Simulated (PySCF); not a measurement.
# Run report: C₂H₄BF₃, core-level calculation

System: C₂H₄BF₃.
Method: delta-SCF UKS PBE0, pcX-2 on the ionised atom, pcseg-1 elsewhere, spin-free X2C (PySCF 2.14.0).

Figures and captions count atoms from 1; the log counts them from 0 in places.

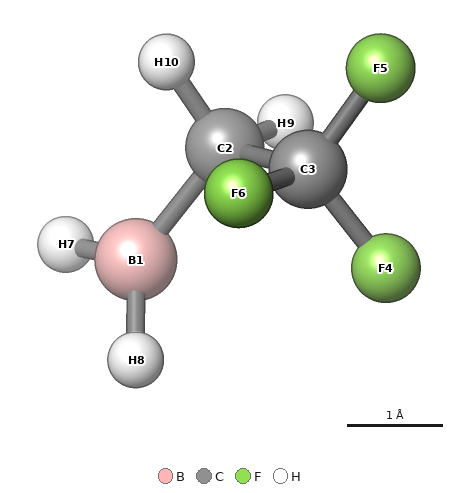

*The structure (ball-and-stick view, seen at a tilt; atoms are numbered from 1 in the order of the input).*

Bond lengths as drawn: B–C 1.56 Å, B–H 1.21 Å, C–C 1.50 Å, C–F 1.34 Å and C–H 1.10 Å.

## Summary

| quantity | value |
| --- | --- |
| outcome | converged |
| hardware | 1 CPU thread, shared host |
| wall time | 41 s |
| peak memory | 0.51 GiB |

## Input
```
{"job": {"kind": "xps", "xc": "PBE0"}, "charge": 0, "multiplicity": 1}
B     -1.437049     0.223292    -0.267827
C      0.043144     0.568396     0.096728
C      1.016447    -0.574562     0.106164
F      1.087616    -1.168910    -1.090516
F      2.254716    -0.177521     0.424743
F      0.661464    -1.508822     0.996467
H     -2.252946     1.113732    -0.256811
H     -1.781843    -0.894683    -0.559589
H      0.405456     1.340008    -0.606207
H      0.063031     1.063070     1.083838
```

The first line tells a small driver script what to run in PySCF; the rest is the geometry in Å.

Run as:
```bash
OMP_NUM_THREADS=1 python <driver script> task.json out
```

## Output
```
ground state, core basis on atom 0 (B), 135 functions
  cycle   1  E = -402.67927183  |g| = 7.88e-01
  cycle   2  E = -402.59105443  |g| = 1.11e+00
  cycle   3  E = -402.79176668  |g| = 6.18e-02
  cycle   4  E = -402.79240221  |g| = 2.79e-02
  cycle   5  E = -402.79258127  |g| = 2.95e-03
  cycle   6  E = -402.79258189  |g| = 6.02e-04
  cycle   7  E = -402.79258272  |g| = 2.02e-04
  E(ground) = -402.79280880 Eh
hole in B 1s of atom 0
  cycle   1  E = -395.16339759  |g| = 1.15e+00
  cycle   2  E = -392.94407376  |g| = 1.98e+00
  cycle   3  E = -395.35170132  |g| = 7.16e-01
[... 40 cycles left out ...]
  cycle   5  E = -402.85018383  |g| = 5.93e-04
  cycle   6  E = -402.85018422  |g| = 9.03e-05
  E(ground) = -402.85054405 Eh
hole in F 1s of atom 3
  cycle   1  E = -376.49186806  |g| = 2.59e+00
  cycle   2  E = -376.54611180  |g| = 2.04e+00
  cycle   3  E = -377.33902203  |g| = 3.82e-01
  cycle   4  E = -377.35725873  |g| = 2.76e-01
  cycle   5  E = -377.38134072  |g| = 1.95e-02
  cycle   6  E = -377.38145341  |g| = 8.25e-03
  cycle   7  E = -377.38148766  |g| = 1.19e-03
  cycle   8  E = -377.38148814  |g| = 4.42e-04
  E(ion) = -377.38188633 Eh   <S^2> = 0.7554   hole on atom = 1.000   binding energy = 693.037 eV
```

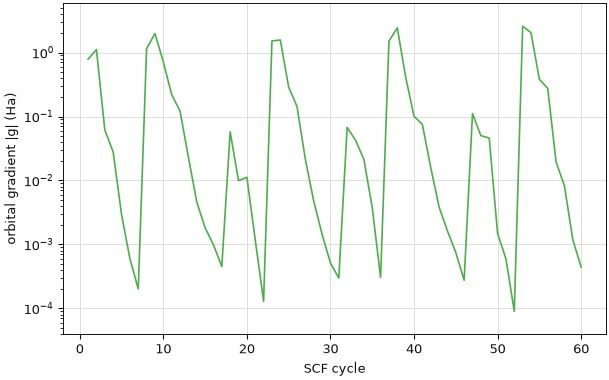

*Convergence of the self-consistent field: orbital gradient |g| against the SCF cycle.*

All cycles printed in the log are drawn one after another.

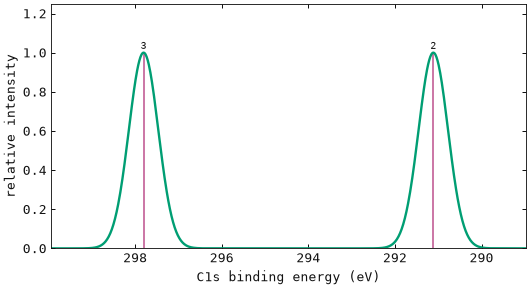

*C1s binding energies by ΔSCF of the atoms computed, labelled by atom number, with a Gaussian envelope of 0.8 eV full width.*

They run from 291.11 eV (atom 2) to 297.81 eV (atom 3).

Hardware: one thread of Arm Neoverse N1. The machine was shared with other jobs.
